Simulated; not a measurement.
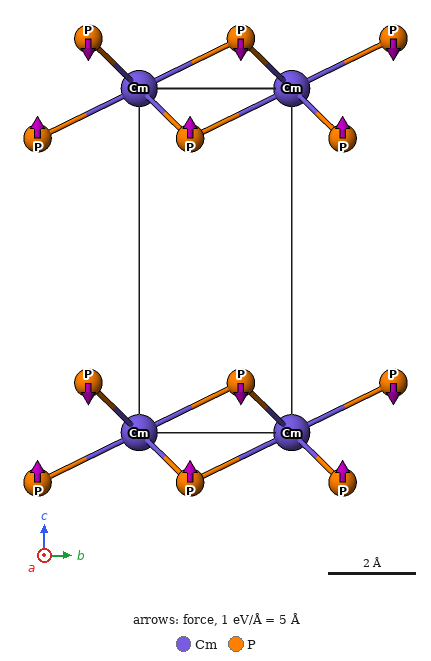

Starting geometry of a crystal of CmP2 (built on the CdI2 type) with the computed forces as purple arrows. The picture is a ball-and-stick view of the cell of the calculation, seen along the a axis.

Case: volume 38.662 Å^3/atom.

Theory: DFT LDA, scalar-relativistic, plane waves, PAW.

Input
```yaml
crystal:
  lattice:
    - [4.0925802594, -1.0e-10, 0.0]
    - [-2.0462901296, 3.5442784717, 0.0]
    - [0.0, 0.0, 7.9962077584]
  atoms:
    - { symbol: Cm, position: [0.0, 0.0, 0.0], spin: 6.33 }
    - { symbol: P, position: [0.3333333333, 0.6666666667, 0.1447376668] }
    - { symbol: P, position: [0.6666666667, 0.3333333333, 0.8552623332] }
basis:
  ecutwfc: 420
  ecutrho_ratio: 4
kpoints:
  mp_grid: { grid: [8, 8, 4] }
hamiltonian:
  xc: lda
scf:
  occupations: { method: gaussian, width: 0.05 }
output:
  forces: true
  stress: true
  eigenvalues: true
  populations: true
magnetization:
  spin_polarized: true
relax:
  f_tol: 0.01
  max_steps: 40
  cell: { stress_tol: 0.1, fix: [volume] }
```

Launched with:
```bash
dft run input.yaml --threads 4 --pin off --max-ram 4096MiB --backend cpu --events-out ev --progress --plain --runs-dir out
```

> What follows when this structure is relaxed?

It isn't relaxed: the largest force vector, on P atoms, is 0.11 eV/Å. The atoms end up moving mostly along the starting forces (cosine between the two patterns 1.00). Over 3 accepted moves (4 points after the start) the energy falls by 1.3 meV per atom. Largest force component: 0.11 eV/Å at the start, 0.0083 eV/Å at the end. Pressure: −0.45 GPa at the start and −0.10 GPa at the end. At 1 point the geometry stayed and the basis and grid were re-selected for the new cell (energy shift of less than 0.05 meV per atom at most each time). The largest moves relative to the cell, 0.033 Å, are those of P2 and P3. P2 goes along −c. Cm stays in place. The drawn cell changes at constant volume: a = b 4.093 → 4.110 Å (+0.4 %), c 7.996 → 7.928 Å (−0.9 %). Some distances before and after: Cm1–P2 2.631 → 2.622 Å. The space group stays P-3m1 (No. 164). The run may lie on a higher electronic state than the lowest, so the end point isn't shown to be the ground-state structure.

Timing: the LDA fixed-volume relaxation behind this (3 atoms in its input) took 27 s (wall time) on 4 threads of Arm Neoverse N1, with a peak memory of 0.55 GiB. The host was shared, and the program was a development build.
